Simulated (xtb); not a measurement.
# GaHBrOF (SMILES [OH][Ga]([F])[Br]) at GFN1-xTB

What is the vertical singlet–triplet gap of GaHBrOF at GFN1-xTB? 

The results are computed with xtb 6.7.1.

17 further runs of the same task are left out: 17 set aside as unsound or not needed.

**1. The structure to begin with**

The species is GaHBrOF (5 atoms), meant as a singlet with charge 0. SMILES: `[OH][Ga]([F])[Br]`. The shape is that of a PBE0-D4/def2-TZVP optimisation. This is one conformer, not always the lowest.

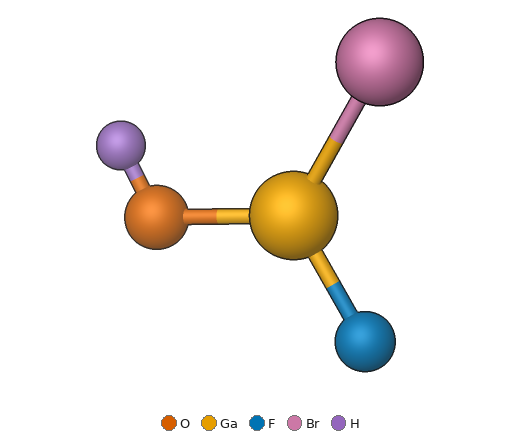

Viewed from a chosen angle; oxygen orange, gallium amber, fluorine blue, bromine pink, hydrogen purple.

**2. Energy and gradient at GFN1-xTB**

in.coord reads:

```
$coord angs
    -0.4695000    -1.2527000     0.4773000  O
     0.0271000     0.1973000    -0.3923000  Ga
    -0.3167000     0.2406000    -2.0915000  F
     1.0641000     1.9666000     0.5517000  Br
    -0.2550000    -1.2254000     1.4134000  H
$end
```

On the command line:

```bash
$ xtb --gfn 1 --json --grad --parallel 1 -- in.coord > in.out 2> xtb.err
```

What it wrote, shortened:

```text
* xtb version 6.7.1
[...]
          :  # basis functions                  30          :
[...]
          :  # electrons                        24          :
[...]
          :  Hamiltonian                  GFN1-xTB          :
[...]
          :  net charge                          0          :
          :  unpaired electrons                  0          :
[...]
   *** convergence criteria satisfied after 10 iterations ***
[...]
         ::                     SUMMARY                     ::
         :::::::::::::::::::::::::::::::::::::::::::::::::::::
         :: total energy             -15.708341589040 Eh    ::
         :: gradient norm              0.040007387817 Eh/a0 ::
         :: HOMO-LUMO gap              5.563383342770 eV    ::
         ::.................................................::
         :: SCC energy               -15.754896256193 Eh    ::
         :: -> electrostatic           0.073644362034 Eh    ::
         :: repulsion energy           0.047750403231 Eh    ::
         :: dispersion energy         -0.001195736071 Eh    ::
         :: halogen bond corr.        -0.000000000007 Eh    ::
         :: add. restraining           0.000000000000 Eh    ::
         :: total charge              -0.000000000000 e     ::
         :::::::::::::::::::::::::::::::::::::::::::::::::::::
[...]
        12        2.0000           -0.4698948             -12.7865 (HOMO)
        13                         -0.2654443              -7.2231 (LUMO)
[...]
     #   Z sym  total        # sym  WBO       # sym  WBO       # sym  WBO
 ---------------------------------------------------------------------------
     1   8 O    2.120 --     2 Ga   1.125     5 H    0.856
     2  31 Ga   3.468 --     4 Br   1.309     1 O    1.125     3 F    1.012
     3   9 F    1.143 --     2 Ga   1.012
     4  35 Br   1.469 --     2 Ga   1.309
     5   1 H    0.885 --     1 O    0.856
 ---------------------------------------------------------------------------
[...]
          | TOTAL ENERGY              -15.708341589040 Eh   |
          | GRADIENT NORM               0.040007387817 Eh/α |
          | HOMO-LUMO GAP               5.563383342770 eV   |
           -------------------------------------------------
[...]
```

Standard error:

```text
normal termination of xtb
```

Run time: 0.043 s. Hardware: 1 thread of Intel Xeon Platinum 8375C at 2.90GHz (Ice Lake), shared host.

**3. The triplet, same level**

.CHRG reads:

```
0
```

.UHF reads:

```
2
```

coord reads:

```
$coord
     -0.887226415512     -2.367259916319      0.901966279284  o
      0.051211577977      0.372842964389     -0.741339558691  ga
     -0.598476263669      0.454668105585     -3.952362189655  f
      2.010857569214      3.716335396689      1.042561902956  br
     -0.481880161780     -2.315670393116      2.670938904546  h
$end
```

On the command line:

```bash
$ xtb --gfn1 --json --grad -P 1 -- coord > coord.out
```

What it wrote, shortened:

```text
* xtb version 6.7.1
[...]
          :  # basis functions                  30          :
[...]
          :  # electrons                        24          :
[...]
          :  Hamiltonian                  GFN1-xTB          :
[...]
          :  net charge                          0          :
          :  unpaired electrons                  2          :
[...]
   *** convergence criteria satisfied after 18 iterations ***
[...]
         ::                     SUMMARY                     ::
         :::::::::::::::::::::::::::::::::::::::::::::::::::::
         :: total energy             -15.494343266184 Eh    ::
         :: gradient norm              0.123058748700 Eh/a0 ::
         :: HOMO-LUMO gap              2.359951744449 eV    ::
         ::.................................................::
         :: SCC energy               -15.540897933335 Eh    ::
         :: -> electrostatic           0.063826731791 Eh    ::
         :: repulsion energy           0.047750403229 Eh    ::
         :: dispersion energy         -0.001195736071 Eh    ::
         :: halogen bond corr.        -0.000000000007 Eh    ::
         :: add. restraining           0.000000000000 Eh    ::
         :: total charge               0.000000000000 e     ::
         :::::::::::::::::::::::::::::::::::::::::::::::::::::
[...]
        13        1.0000           -0.2670596              -7.2671 (HOMO)
        14                         -0.1803330              -4.9071 (LUMO)
[...]
     #   Z sym  total        # sym  WBO       # sym  WBO       # sym  WBO
 ---------------------------------------------------------------------------
     1   8 o    1.992 --     2 ga   0.979     5 h    0.861     4 br   0.131
     2  31 ga   2.938 --     4 br   1.103     1 o    0.979     3 f    0.817
     3   9 f    0.967 --     2 ga   0.817     4 br   0.122
     4  35 br   1.369 --     2 ga   1.103     1 o    0.131     3 f    0.122
     5   1 h    0.919 --     1 o    0.861
 ---------------------------------------------------------------------------
[...]
          | TOTAL ENERGY              -15.494343266184 Eh   |
          | GRADIENT NORM               0.123058748700 Eh/α |
          | HOMO-LUMO GAP               2.359951744449 eV   |
           -------------------------------------------------
[...]
```

Standard error:

```text
normal termination of xtb
```

Wall time 0.044 s (1 thread of Intel Xeon Platinum 8375C at 2.90GHz (Ice Lake), shared host).

**4. Results**

Level: GFN1-xTB.

| quantity | value |
| --- | --- |
| singlet: total energy | -15.70834 Eh |
| singlet: dipole moment | 3.22 D |
| singlet: HOMO energy | -12.79 eV |
| singlet: LUMO energy | -7.22 eV |
| singlet: HOMO–LUMO gap | 5.56 eV |
| singlet: dispersion energy | -3.14 kJ/mol |
| singlet: largest force on an atom | 1.594 eV/Å |
| triplet: total energy | -15.49434 Eh |
| triplet: dipole moment | 3.31 D |
| triplet: HOMO energy (partly filled) | -7.27 eV |
| triplet: LUMO energy | -4.91 eV |
| triplet: dispersion energy | -3.14 kJ/mol |
| triplet: largest force on an atom | 4.768 eV/Å |
| vertical energy of the triplet above the singlet | 5.823 eV |

In words: The method runs without spin polarisation, so open shells lack the exchange term that lowers high spin: such gaps come out too high and can have the wrong sign. The largest force (singlet) is 1.59 eV/Å: the shape isn't a stationary point for this species at this level. At this shape the triplet lies 5.82 eV (134 kcal/mol) above the singlet. Mulliken charges (singlet) run from -0.57 on O1 to +0.62 on Ga2.
